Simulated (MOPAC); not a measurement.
# CH4AlOS (SMILES C[O][Al][SH]): MNDO

Aim: the energy of CH4AlOS. 

The results are computed with MOPAC 23.2.5.

14 further runs of the same task are left out: 14 set aside as unsound or not needed.

## Step 1: Starting point

The species is CH4AlOS (8 atoms), meant as a doublet with charge 0. SMILES: `C[O][Al][SH]`. The shape was relaxed beforehand at MNDO. This is one conformer, not always the lowest.

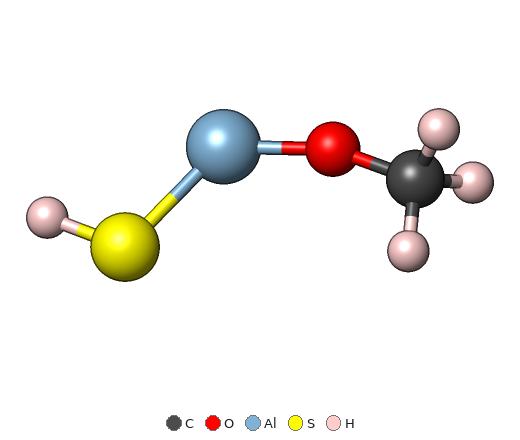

Viewed from a chosen angle; carbon dark grey, oxygen red, aluminium light blue, sulfur yellow, hydrogen pink.

## Step 2: A single-point energy at MNDO

File job.mop:

```
MNDO 1SCF CHARGE=0 DOUBLET RHF AUX(PRECISION=9) THREADS=1
CH4AlOS charge 0
C[O][Al][SH]
C      0.094250 +1     1.579905 +1     0.348301 +1
O      0.533148 +1     0.486156 +1    -0.336144 +1
Al     0.641780 +1    -1.028366 +1    -0.851927 +1
S     -0.551352 +1    -2.579206 +1    -0.235850 +1
H     -0.352880 +1     2.332976 +1    -0.350908 +1
H     -0.685816 +1     1.314167 +1     1.108093 +1
H      0.942579 +1     2.074233 +1     0.888459 +1
H     -0.122878 +1    -3.608505 +1    -0.895131 +1
```

Started as:

```
$ mopac job.mop
```

job.out:

```text
MOPAC v23.2.5
MNDO CALCULATION RESULTS

 *  MNDO       - The MNDO Hamiltonian to be used
 *  DOUBLET    - SPIN STATE DEFINED AS A DOUBLET
 *  RHF        - RESTRICTED HARTREE-FOCK CALCULATION
 *
 *
 *
 *                 CHARGE ON SYSTEM = 0
 *
 *
 *
 *  1SCF       - DO 1 SCF AND THEN STOP
 *  THREADS=1  - MULTI-THREADING NOT USED
 *  AUX        - OUTPUT AUXILIARY INFORMATION
MNDO 1SCF CHARGE=0 DOUBLET RHF AUX(PRECISION=9) THREADS=1
 CH4AlOS charge 0
 C[O][Al][SH]
   ATOM   CHEMICAL          X               Y               Z
  NUMBER   SYMBOL      (ANGSTROMS)     (ANGSTROMS)     (ANGSTROMS)

     1       C          0.09425000  *   1.57990500  *   0.34830100  *
     2       O          0.53314800  *   0.48615600  *  -0.33614400  *
     3      Al          0.64178000  *  -1.02836600  *  -0.85192700  *
     4       S         -0.55135200  *  -2.57920600  *  -0.23585000  *
     5       H         -0.35288000  *   2.33297600  *  -0.35090800  *
     6       H         -0.68581600  *   1.31416700  *   1.10809300  *
     7       H          0.94257900  *   2.07423300  *   0.88845900  *
     8       H         -0.12287800  *  -3.60850500  *  -0.89513100  *

          CARTESIAN COORDINATES

    NO.       ATOM           X           Y           Z

     1         C          0.0943      1.5799      0.3483
     2         O          0.5331      0.4862     -0.3361
     3        Al          0.6418     -1.0284     -0.8519
     4         S         -0.5514     -2.5792     -0.2359
     5         H         -0.3529      2.3330     -0.3509
     6         H         -0.6858      1.3142      1.1081
     7         H          0.9426      2.0742      0.8885
     8         H         -0.1229     -3.6085     -0.8951

           Empirical Formula: C H4 O Al S  =     8 atoms

      MOLECULAR POINT GROUP   :   C1

 DOUBLET STATE CALCULATION

      THERE ARE   11 DOUBLY FILLED LEVELS

      RHF CALCULATION, NO. OF DOUBLY OCCUPIED LEVELS = 11

                       NO. OF SINGLY OCCUPIED LEVELS =    1

 -------------------------------------------------------------------------------
 MNDO 1SCF CHARGE=0 DOUBLET RHF AUX(PRECISION=9) THREADS=1
 CH4AlOS charge 0
 C[O][Al][SH]

     1SCF WAS SPECIFIED, SO BFGS WAS NOT USED
     SCF FIELD WAS ACHIEVED

                              MNDO CALCULATION

          FINAL HEAT OF FORMATION =        -58.87121 KCAL/MOL =    -246.31713 KJ/MOL

          COSMO AREA              =        127.03 SQUARE ANGSTROMS
          COSMO VOLUME            =        114.51 CUBIC ANGSTROMS

          IONIZATION POTENTIAL    =          7.908568 EV          STATE:   1 DOUBLET A
          HOMO (SOMO) LUMO (EV)   =       -9.619 ( -4.471)  0.700
          NO. OF FILLED LEVELS    =         11
          AND NO. OF OPEN LEVELS  =          1
          MOLECULAR WEIGHT        =         91.0835         POINT GROUP:  C1

          MOLECULAR DIMENSIONS (Angstroms)

            Atom       Atom       Distance
            H     8    H     7     6.05061
           Al     3    H     6     2.14923
            H     5    H     7     1.73892

          SCF CALCULATIONS        =          1

          WALL-CLOCK TIME         =      0.012 SECONDS
          COMPUTATION TIME        =      0.010 SECONDS

   ATOM   CHEMICAL          X               Y               Z
  NUMBER   SYMBOL      (ANGSTROMS)     (ANGSTROMS)     (ANGSTROMS)

     1       C          0.09425000  *   1.57990500  *   0.34830100  *
     2       O          0.53314800  *   0.48615600  *  -0.33614400  *
     3      Al          0.64178000  *  -1.02836600  *  -0.85192700  *
     4       S         -0.55135200  *  -2.57920600  *  -0.23585000  *
     5       H         -0.35288000  *   2.33297600  *  -0.35090800  *
     6       H         -0.68581600  *   1.31416700  *   1.10809300  *
     7       H          0.94257900  *   2.07423300  *   0.88845900  *
     8       H         -0.12287800  *  -3.60850500  *  -0.89513100  *

                             CARTESIAN COORDINATES

   1    C        0.094250000     1.579905000     0.348301000
   2    O        0.533148000     0.486156000    -0.336144000
   3   Al        0.641780000    -1.028366000    -0.851927000
   4    S       -0.551352000    -2.579206000    -0.235850000
   5    H       -0.352880000     2.332976000    -0.350908000
   6    H       -0.685816000     1.314167000     1.108093000
   7    H        0.942579000     2.074233000     0.888459000
   8    H       -0.122878000    -3.608505000    -0.895131000

           Empirical Formula: C H4 O Al S  =     8 atoms

      MOLECULAR POINT GROUP   :   C1

                  EIGENVALUES
 -41.60232 -27.62140 -21.58279 -17.80677 -15.66969 -15.58886 -14.05497 -11.60765
 -11.55940 -11.09021  -9.61857  -4.47086   0.69994   1.61736   2.78276   3.24436
   4.15330   4.16200   5.02314   6.99411

              NET ATOMIC CHARGES AND DIPOLE CONTRIBUTIONS

  ATOM NO.   TYPE          CHARGE      No. of ELECS.   s-Pop       p-Pop
    1          C           0.303637        3.6964     1.20842     2.48795
    2          O          -0.539285        6.5393     1.71699     4.82229
    3         Al           0.544230        2.4558     1.25113     1.20464
    4          S          -0.222436        6.2224     1.82610     4.39633
    5          H          -0.028473        1.0285     1.02847
    6          H          -0.036998        1.0370     1.03700
    7          H          -0.027212        1.0272     1.02721
    8          H           0.006538        0.9935     0.99346
 DIPOLE           X         Y         Z       TOTAL
 POINT-CHG.     1.066     0.175    -0.889     1.400
 HYBRID         0.183     1.004     0.119     1.028
 SUM            1.250     1.180    -0.771     1.883

          ATOMIC ORBITAL ELECTRON POPULATIONS

     Atom    s        px        py        pz
    1  C   1.20842   0.86619   0.78138   0.84037
    2  O   1.71699   1.76908   1.37710   1.67612
    3 Al   1.25113   0.37203   0.48106   0.35155
    4  S   1.82610   1.60596   1.16942   1.62096
    5  H   1.02847
    6  H   1.03700
    7  H   1.02721
    8  H   0.99346

 *                    *
 * JOB ENDED NORMALLY *
 *                    *

 TOTAL JOB TIME:             0.02 SECONDS

 == MOPAC DONE ==
```

It took 0.04 s on 1 thread of Intel Xeon Platinum 8259CL at 2.50GHz (Skylake/Cascade Lake), shared host.

## Step 3: Summary of results

Level: MNDO.

| quantity | value |
| --- | --- |
| dipole moment | 1.88 D |
| heat of formation | -58.9 kcal/mol |
